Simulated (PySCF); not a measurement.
# Geometry relaxation, with input and output: C$_{3}$H$_{9}$PS (part 1 of 2)

- system: C$_{3}$H$_{9}$PS, SMILES CP(C)(C)=S
- method: HF/6-31G*, RHF (PySCF 2.14.0)

The geometry comes from this level: GFN2-xTB symmetrised. Figures and captions count atoms from 1; the log counts them from 0 in places.

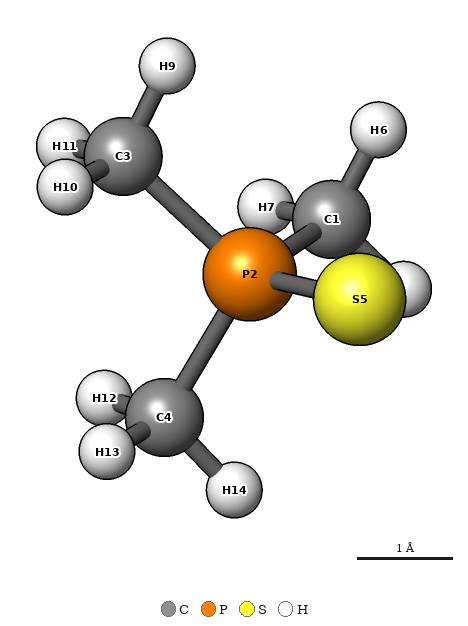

**Figure 1.** The structure as given in the input (ball-and-stick view, seen at a tilt; atoms are numbered from 1 in the order of the input).

## Results in brief

- outcome: converged
- total energy: −857.113469 hartree
- basis functions: 96
- HOMO: −8.68 eV
- LUMO: 5.32 eV
- zero-point energy: 0.124127 hartree
- dipole moment: 5.80 D
- wavenumbers, lowest and highest: 190 and 3309 cm⁻¹
- hardware: 1 thread of AMD EPYC (Zen 5), 176 GiB of memory available, shared host
- wall time: 3.7 min
- peak memory: 0.24 GiB

## Remarks

The record of the run, not the program, notes: symmetry number missed.

## The input (job.py)
```python
# CP(C)(C)=S
import numpy
from pyscf import gto, symm
from pyscf.hessian import thermo
from pyscf.geomopt.geometric_solver import kernel as optimise

system = gto.Mole()
system.atom = 'start.xyz'
system.basis = '6-31g*'
system.verbose = 3
system.max_memory = 1860
system.build()

calc0 = system.RHF()
calc0.conv_tol = 1e-10
converged, mol_eq = optimise(calc0, maxsteps=80)
print('converged:', converged)
print(mol_eq.tostring())

calc0.reset(mol_eq)
system = mol_eq
calc0.kernel()
e_final = calc0.e_tot
print('E(%s) = %.9f' % ('HF', e_final))
hess = calc0.Hessian().kernel()
modes = thermo.harmonic_analysis(system, hess)
print('frequencies (1/cm)', numpy.round(modes['freq_wavenumber'], 1))
symm.geom.TOLERANCE = 1e-3  # for the symmetry number
th = thermo.thermo(calc0, modes['freq_au'], 298.15, 101325)
thermo.dump_thermo(system, th)
```

## File start.xyz
```
14
C3H9PS
C     -1.828452    -0.198209     0.655915
P     -0.064181    -0.189996     0.140992
C      0.858869    -0.312477     1.725529
C      0.176145    -1.836621    -0.639174
S      0.443659     1.312984    -0.974408
H     -2.028303     0.721833     1.203050
H     -2.059757    -1.060604     1.276540
H     -2.445436    -0.209413    -0.241612
H      0.695563     0.606012     2.287210
H      1.920489    -0.394927     1.496042
H      0.537259    -1.171032     2.310211
H     -0.121714    -2.642245     0.027649
H      1.228482    -1.939673    -0.900492
H     -0.413508    -1.869854    -1.554041
```

Command:
```bash
OMP_NUM_THREADS=1 python job.py
```

## Output
```
#|     Arguments passed to driver run_optimizer():      |#
customengine              <pyscf.geomopt.geometric_solver.PySCFEngine object>
maxiter                   80
----------------------------------------------------------
Custom engine selected.
Bonds will be generated from interatomic distances less than 1.20 times sum of covalent radii
42 internal coordinates being used (instead of 42 Cartesians)
Internal coordinate system (atoms numbered from 1):
Distance 1-2
Distance 1-6
Distance 1-7
Distance 1-8
Distance 2-3
Distance 2-4
Distance 2-5
Distance 3-9
Distance 3-10
Distance 3-11
Distance 4-12
Distance 4-13
Distance 4-14
Angle 2-1-6
Angle 2-1-7
Angle 2-1-8
Angle 6-1-7
Angle 6-1-8
Angle 7-1-8
Angle 1-2-3
Angle 1-2-4
Angle 1-2-5
Angle 3-2-4
Angle 3-2-5
Angle 4-2-5
Angle 2-3-9
Angle 2-3-10
Angle 2-3-11
Angle 9-3-10
Angle 9-3-11
Angle 10-3-11
Angle 2-4-12
Angle 2-4-13
Angle 2-4-14
Angle 12-4-13
Angle 12-4-14
Angle 13-4-14
Dihedral 6-1-2-3
Dihedral 6-1-2-4
Dihedral 6-1-2-5
Dihedral 7-1-2-3
Dihedral 7-1-2-4
Dihedral 7-1-2-5
Dihedral 8-1-2-3
Dihedral 8-1-2-4
Dihedral 8-1-2-5
Dihedral 1-2-3-9
Dihedral 1-2-3-10
Dihedral 1-2-3-11
Dihedral 4-2-3-9
Dihedral 4-2-3-10
Dihedral 4-2-3-11
Dihedral 5-2-3-9
Dihedral 5-2-3-10
Dihedral 5-2-3-11
Dihedral 1-2-4-12
Dihedral 1-2-4-13
Dihedral 1-2-4-14
Dihedral 3-2-4-12
Dihedral 3-2-4-13
Dihedral 3-2-4-14
Dihedral 5-2-4-12
Dihedral 5-2-4-13
Dihedral 5-2-4-14
Translation-X 1-14
Translation-Y 1-14
Translation-Z 1-14
Rotation-A 1-14
Rotation-B 1-14
Rotation-C 1-14
<class 'geometric.internal.Distance'> : 13
<class 'geometric.internal.Angle'> : 24
<class 'geometric.internal.Dihedral'> : 27
<class 'geometric.internal.TranslationX'> : 1
<class 'geometric.internal.TranslationY'> : 1
<class 'geometric.internal.TranslationZ'> : 1
<class 'geometric.internal.RotationA'> : 1
<class 'geometric.internal.RotationB'> : 1
<class 'geometric.internal.RotationC'> : 1
> ===== Optimization Info: ====
> Job type: Energy minimization
> Maximum number of optimization cycles: 80
> Initial / maximum trust radius (Angstrom): 0.100 / 0.300
> Convergence Criteria:
> Will converge when all 5 criteria are reached:
>  |Delta-E| < 1.00e-06
>  RMS-Grad  < 3.00e-04
>  Max-Grad  < 4.50e-04
>  RMS-Disp  < 1.20e-03
>  Max-Disp  < 1.80e-03
> === End Optimization Info ===

Geometry optimization cycle 1
Cartesian coordinates (Angstrom)
 Atom        New coordinates             dX        dY        dZ
   C  -1.828452  -0.198209   0.655915    0.000000  0.000000  0.000000
   P  -0.064181  -0.189996   0.140992    0.000000  0.000000  0.000000
   C   0.858869  -0.312477   1.725529   -0.000000  0.000000  0.000000
   C   0.176145  -1.836621  -0.639174    0.000000  0.000000  0.000000
   S   0.443659   1.312984  -0.974408    0.000000  0.000000  0.000000
   H  -2.028303   0.721833   1.203050    0.000000  0.000000  0.000000
   H  -2.059757  -1.060604   1.276540    0.000000  0.000000  0.000000
   H  -2.445436  -0.209413  -0.241612    0.000000  0.000000  0.000000
   H   0.695563   0.606012   2.287210    0.000000  0.000000  0.000000
   H   1.920489  -0.394927   1.496042    0.000000  0.000000  0.000000
   H   0.537259  -1.171032   2.310211    0.000000  0.000000  0.000000
   H  -0.121714  -2.642245   0.027649    0.000000  0.000000  0.000000
   H   1.228482  -1.939673  -0.900492    0.000000  0.000000  0.000000
   H  -0.413508  -1.869854  -1.554041    0.000000  0.000000  0.000000

WARN: Mole.unit (angstrom) is changed to Bohr

converged SCF energy = -857.112516724561
--------------- RHF_Scanner gradients ---------------
         x                y                z
0 C    -0.0042774609    -0.0047943944     0.0047620617
1 P     0.0065843030     0.0193628131    -0.0144010592
2 C    -0.0005773569    -0.0049520869     0.0062707910
3 C    -0.0016275472    -0.0074509173     0.0023624980
4 S    -0.0032116593    -0.0095115284     0.0070541830
5 H     0.0012473609     0.0042312547     0.0013589116
6 H    -0.0002069689    -0.0019472794     0.0011049301
7 H    -0.0006121058     0.0002461636    -0.0046319275
8 H    -0.0015177561     0.0043499035     0.0002587499
9 H     0.0036842908     0.0000746473    -0.0029563727
10 H    -0.0007606023    -0.0019241399     0.0008875137
11 H    -0.0005343387    -0.0014309522     0.0016502486
12 H     0.0043411708     0.0016523979    -0.0004791008
13 H    -0.0025313295     0.0020941183    -0.0032414274
----------------------------------------------
cycle 1: E = -857.112516725  dE = -857.113  norm(grad) = 0.0333645
Step    0 : Gradient = 8.917e-03/2.501e-02 (rms/max) Energy = -857.1125167246
Hessian Eigenvalues: 2.30000e-02 2.30000e-02 2.30000e-02 ... 3.51168e-01 3.51168e-01 4.25901e-01

Geometry optimization cycle 2
Cartesian coordinates (Angstrom)
 Atom        New coordinates             dX        dY        dZ
   C  -1.822852  -0.195052   0.651949    0.005600  0.003157 -0.003966
   P  -0.066420  -0.196865   0.146000   -0.002239 -0.006869  0.005008
   C   0.857840  -0.308976   1.718955   -0.001029  0.003501 -0.006574
   C   0.176898  -1.829206  -0.639641    0.000753  0.007415 -0.000467
   S   0.445376   1.317967  -0.978135    0.001717  0.004983 -0.003727
   H  -2.036149   0.713254   1.201499   -0.007846 -0.008579 -0.001551
   H  -2.053010  -1.054420   1.271348    0.006747  0.006184 -0.005192
   H  -2.449492  -0.209543  -0.231091   -0.004056 -0.000130  0.010521
   H   0.701628   0.596901   2.291234    0.006065 -0.009111  0.004024
   H   1.916217  -0.394967   1.506628   -0.004272 -0.000040  0.010586
   H   0.536541  -1.164475   2.302071   -0.000718  0.006557 -0.008140
   H  -0.120875  -2.632208   0.024936    0.000839  0.010037 -0.002713
   H   1.220733  -1.947678  -0.902354   -0.007749 -0.008005 -0.001862
   H  -0.407320  -1.878954  -1.549990    0.006188 -0.009100  0.004051
converged SCF energy = -857.113395832472
--------------- RHF_Scanner gradients ---------------
         x                y                z
0 C    -0.0019378368    -0.0009922957     0.0013194026
1 P     0.0019002757     0.0055346285    -0.0041360108
2 C     0.0004204411    -0.0010987898     0.0022606795
3 C    -0.0002234535    -0.0025337179     0.0000256073
4 S    -0.0012924122    -0.0038227876     0.0028368499
5 H     0.0000712407    -0.0001003982    -0.0005131115
6 H     0.0004067580     0.0005633838    -0.0005381433
7 H     0.0002618616     0.0003356723     0.0002167968
8 H     0.0002940729    -0.0001103509    -0.0004266822
9 H    -0.0003165637     0.0003638191    -0.0000116762
10 H     0.0001170143     0.0005774610    -0.0006529060
11 H     0.0002116779     0.0007865520    -0.0003221635
12 H    -0.0003639734     0.0002516559    -0.0001837272
13 H     0.0004508975     0.0002451676     0.0001250846
----------------------------------------------
cycle 2: E = -857.113395832  dE = -0.000879108  norm(grad) = 0.00994832
Step    1 : Displace = 1.005e-02/1.173e-02 (rms/max) Trust = 1.000e-01 (=) Grad = 2.659e-03/7.166e-03 (rms/max) E (change) = -857.1133958325 (-8.791e-04) Quality = 1.144
Hessian Eigenvalues: 2.29999e-02 2.30000e-02 2.30000e-02 ... 3.51168e-01 3.68302e-01 4.01893e-01

Geometry optimization cycle 3
Cartesian coordinates (Angstrom)
 Atom        New coordinates             dX        dY        dZ
   C  -1.820172  -0.195045   0.651035    0.002680  0.000006 -0.000914
   P  -0.067162  -0.199130   0.147657   -0.000742 -0.002265  0.001657
   C   0.856551  -0.308741   1.716474   -0.001289  0.000235 -0.002482
   C   0.176695  -1.826660  -0.638551   -0.000203  0.002546  0.001090
   S   0.446740   1.321958  -0.981104    0.001364  0.003991 -0.002969
   H  -2.034349   0.712151   1.202622    0.001800 -0.001104  0.001123
   H  -2.052732  -1.054505   1.271660    0.000278 -0.000085  0.000313
   H  -2.448140  -0.211327  -0.231301    0.001352 -0.001785 -0.000210
   H   0.699460   0.596018   2.290809   -0.002167 -0.000883 -0.000425
   H   1.915280  -0.396592   1.505531   -0.000937 -0.001625 -0.001097
   H   0.536153  -1.164486   2.302114   -0.000388 -0.000011  0.000043
   H  -0.121205  -2.632165   0.025032   -0.000329  0.000043  0.000096
   H   1.220775  -1.947235  -0.900255    0.000042  0.000443  0.002098
   H  -0.408780  -1.878460  -1.548311   -0.001460  0.000493  0.001678
converged SCF energy = -857.113465225109
--------------- RHF_Scanner gradients ---------------
         x                y                z
0 C     0.0001586418    -0.0000933844     0.0000180929
1 P     0.0002485994     0.0007327931    -0.0005449193
2 C    -0.0001323058    -0.0000883631    -0.0001007430
3 C    -0.0000650362     0.0000793703     0.0001628644
4 S    -0.0002199803    -0.0006559548     0.0004853850
5 H    -0.0000120021    -0.0001121394    -0.0001017333
6 H     0.0000507737     0.0000400511    -0.0000419178
7 H     0.0000604967     0.0000425592     0.0001315140
8 H     0.0000686051    -0.0001146048    -0.0000704431
9 H    -0.0001320075     0.0000517102     0.0000569097
10 H    -0.0000042767     0.0000430630    -0.0000638167
11 H     0.0000104858     0.0000748652    -0.0000147209
12 H    -0.0001496641     0.0000085175    -0.0000119177
13 H     0.0001176703    -0.0000084832     0.0000954458
----------------------------------------------
cycle 3: E = -857.113465225  dE = -6.93926e-05  norm(grad) = 0.00136827
Step    2 : Displace = 2.536e-03/5.158e-03 (rms/max) Trust = 1.414e-01 (+) Grad = 3.657e-04/9.464e-04 (rms/max) E (change) = -857.1134652251 (-6.939e-05) Quality = 1.087
Hessian Eigenvalues: 2.29994e-02 2.30000e-02 2.30000e-02 ... 3.51168e-01 3.53944e-01 3.83099e-01

Geometry optimization cycle 4
Cartesian coordinates (Angstrom)
 Atom        New coordinates             dX        dY        dZ
   C  -1.821184  -0.194729   0.651118   -0.001012  0.000316  0.000083
   P  -0.067547  -0.200319   0.148523   -0.000385 -0.001189  0.000866
   C   0.857258  -0.308457   1.717257    0.000707  0.000284  0.000784
   C   0.176987  -1.827386  -0.639353    0.000292 -0.000726 -0.000801
   S   0.446747   1.321996  -0.981129    0.000006  0.000039 -0.000025
   H  -2.034796   0.712868   1.202665   -0.000447  0.000718  0.000043
   H  -2.055142  -1.053804   1.271984   -0.002410  0.000701  0.000324
   H  -2.448805  -0.210974  -0.231711   -0.000665  0.000353 -0.000410
   H   0.699825   0.596740   2.291194    0.000364  0.000722  0.000385
   H   1.916076  -0.396268   1.505710    0.000796  0.000324  0.000179
   H   0.537735  -1.163915   2.304043    0.001582  0.000571  0.001929
   H  -0.120650  -2.633967   0.023262    0.000554 -0.001802 -0.001770
   H   1.221364  -1.947452  -0.900930    0.000589 -0.000217 -0.000675
   H  -0.408752  -1.878555  -1.549221    0.000028 -0.000095 -0.000910
converged SCF energy = -857.113468289258
```
